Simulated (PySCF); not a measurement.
Input

```
{"job": {"kind": "nmr", "xc": "PBE0", "basis": "pcSseg-1"}, "charge": 0, "multiplicity": 1}
F      2.222915     1.181544    -3.050381
C      2.049047     0.593337    -1.895814
F      3.167692     0.490333    -1.215324
C      0.880150     0.136295    -1.443799
F     -0.204209     0.281786    -2.211565
C      0.668410    -0.505937    -0.140573
C     -0.422271    -1.553645     0.020362
C     -0.580570    -0.214306     0.608101
C     -1.585976     0.887030     0.678681
C     -0.884605     0.385706     1.904640
F      0.038518     1.179432     2.475166
Cl    -1.761214    -0.544796     3.105604
H      1.578860    -0.633189     0.450525
H     -1.021070    -1.791083    -0.862920
H     -0.220628    -2.388835     0.696795
H     -2.643022     0.637984     0.551883
H     -1.280504     1.875941     0.322067
```

Launched as:

```sh
OMP_NUM_THREADS=2 python probes_run.py task.json out
```

Geometry: PBE0-D3(BJ)/def2-SVP.

The calculation used PBE0/pcSseg-1, SCF density, gas phase, non-relativistic in PySCF 2.14.0.

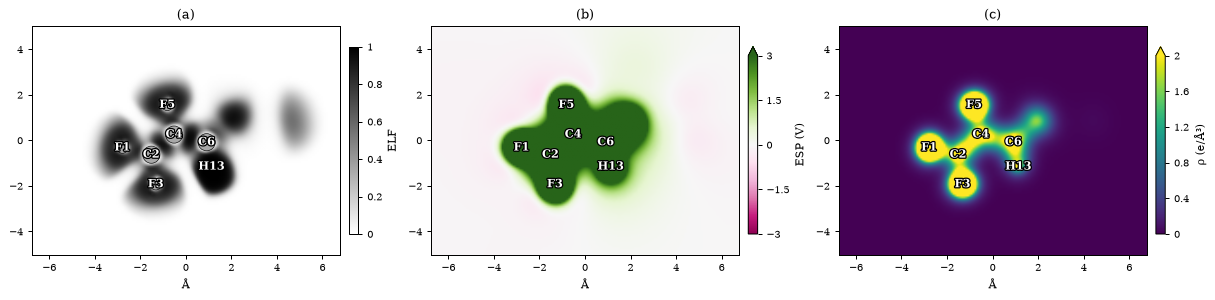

C₇H₅ClF₄. (a) ELF; (b) molecular electrostatic potential; (c) electron density on the plane of atoms C4, C6 and H13. Grey discs cover the atomic cores in the ELF map.

What does the map show?

Answer. Atoms in the plane: F, C and H. C–F (1.31 Å): the density is about 2.5 e/Å³ at the midpoint; the ELF peaks at about 0.85 between the atoms (a polar covalent bond). C–C (1.33 Å): ρ is about 2.3 e/Å³ halfway; the ELF peaks at about 0.95 between the atoms; a multiple bond. C–H (1.09 Å): the density is about 2 e/Å³ at the midpoint; the ELF climbs to about 1 towards the hydrogen, as it does in any bond to H; a covalent bond by its length. C–C (1.47 Å): ρ is about 1.8 e/Å³ halfway; the ELF peaks at about 0.95 between the atoms: a shared electron pair. The ELF also peaks beside F3, F1 and F5, away from the bonds: lone-pair regions. Outside the dense part of the molecule the potential is most negative (−0.5 V) near F5.

Timing: the PBE0/pcSseg-1 NMR shielding run behind this (17 atoms in its input) took 32 s of wall time on 2 threads of Intel Xeon Platinum 8488C, with a peak memory of 1.9 GiB. The host was shared, so the time is rough.
